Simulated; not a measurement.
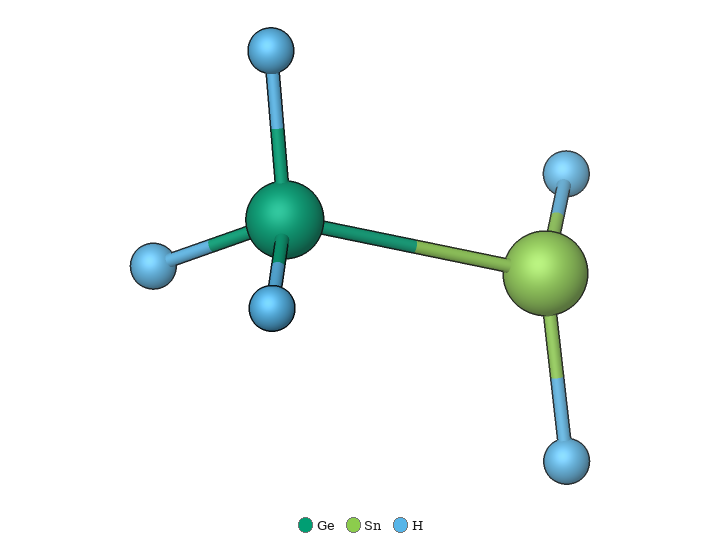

The picture shows the input geometry.

Input:

```yaml
crystal:
  periodic: [false, false, false]
  atoms:
    - {symbol: Ge, position_ang: [-0.595276, -0.766032, -0.511662]}
    - {symbol: Sn, position_ang: [0.672068, 0.801174, 1.143437]}
    - {symbol: H, position_ang: [-0.155623, -2.221185, -0.284950]}
    - {symbol: H, position_ang: [-2.108065, -0.662415, -0.260467]}
    - {symbol: H, position_ang: [-0.313675, -0.390306, -1.979133]}
    - {symbol: H, position_ang: [0.189232, 2.439607, 0.947273]}
    - {symbol: H, position_ang: [2.372538, 0.731057, 0.899804]}
basis:
  gaussian: {orbitals: def2-SVP}
magnetization: {spin_polarized: true, initial_magnetization: 1}
hamiltonian: {xc: {name: BLYP}}
md: {timestep: 2 fs, n_steps: 30, ensemble: nvt_nose_hoover, temperature: 1500, initial_velocities: maxwell_boltzmann, seed: 818}
```

Command:

```sh
dft run in.yaml --threads 2 --pin off --events-out ev --progress --plain --max-ram 22528MiB --backend cpu
```

What the program printed (its end):

```
mean field -62421.84045932 eV, -2293.9603258368 hartree, gradient 1.7e-5 eV, S^2 0.750854; 0 other end points of the search recorded, 0 dependent functions left out
the calculation of the forces begins
reference -62421.84081634 eV, -2293.9603389571 hartree; 30, 29 occupied and 53, 54 virtual orbitals, 932 factors
md step    29: t =    58.00 fs  T =  1047.6 K  F+E_penalty+E_count = -62421.84045932 eV  E_kin = 0.677070 eV  conserved = -62421.24866629 eV  (29 SCF iters)
these checks for a lower state are left out or cut short: starts, cluster_reference, orbital_swaps, neighbouring_geometries, increment
932 factors; their error is unknown
mean field -62421.81619114 eV, -2293.9594339977 hartree, gradient 1.5e-5 eV, S^2 0.750822; 0 other end points of the search recorded, 0 dependent functions left out
the calculation of the forces begins
reference -62421.81654787 eV, -2293.9594471074 hartree; 30, 29 occupied and 53, 54 virtual orbitals, 932 factors
932 factors; their error is unknown
mean field -62421.81619114 eV, -2293.9594339977 hartree, gradient 1.5e-5 eV, S^2 0.750822; 1 other end points of the search recorded, 0 dependent functions left out
the calculation of the forces begins
reference -62421.81654787 eV, -2293.9594471074 hartree; 30, 29 occupied and 53, 54 virtual orbitals, 932 factors
md step    30: t =    60.00 fs  T =  1030.7 K  F+E_penalty+E_count = -62421.81619114 eV  E_kin = 0.666138 eV  conserved = -62421.24370561 eV  (27 SCF iters)
Total energy: -62421.81654787 eV, -2293.9594471074 hartree
Atom 0 at    -0.631324    -0.780704    -0.517975 Å, force     0.125125    -0.880380    -0.814145 eV/Å
Atom 1 at     0.694866     0.809695     1.151103 Å, force    -1.452719    -0.519123     0.972334 eV/Å
Atom 2 at    -0.304839    -2.360459    -0.248243 Å, force    -0.266059     0.952574    -0.201720 eV/Å
Atom 3 at    -2.222154    -0.658808    -0.946331 Å, force     1.208897     0.088633     0.410293 eV/Å
Atom 4 at     0.343925    -0.321117    -1.733784 Å, force    -0.692646    -0.419506     0.156866 eV/Å
Atom 5 at    -0.224895     2.250387     1.004338 Å, force    -0.024766     0.587038    -0.021638 eV/Å
Atom 6 at     2.304799     1.040483     0.798613 Å, force     1.102169     0.190765    -0.501989 eV/Å
Dipole moment:     0.015260     0.003875     0.052298 e Å
```

Self-consistency was reached.

Timing: the run behind this (7 atoms in its input) needed 57 s on 2 threads of AMD EPYC 7R13. The host was shared, and the program was a development build.
